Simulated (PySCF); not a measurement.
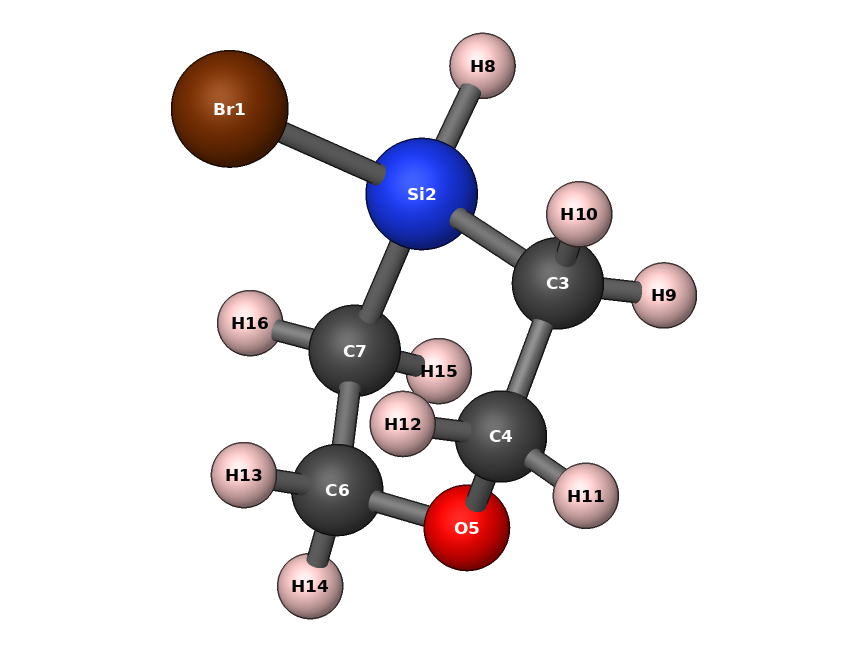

The computed structure is the end point of a PBE0-D3(BJ)/def2-SVP optimisation. No frequency run is at hand to confirm it as a minimum. Level of theory: GIAO PBE0/pcSseg-1 NMR shielding, non-relativistic, IEF-PCM methanol (PySCF 2.14.0). Principal shieldings σ11 ≤ σ22 ≤ σ33, span Ω = σ33 − σ11, skew κ = 3(σiso − σ22)/Ω.

Give the shielding tensors of the O atoms.

```json
{"atom": "O5", "σ11": "243.3", "σ22": "295.1", "σ33": "328.7", "σiso": "289.1", "Ω": "85.4", "κ": "−0.21"}
```

Shieldings and span in ppm.

Cost: the PBE0/pcSseg-1 NMR shielding run behind this (16 atoms in its input) took 47 s of wall time on one thread of Arm Neoverse N1, with a peak memory of 1 GiB. The host was shared with other jobs.
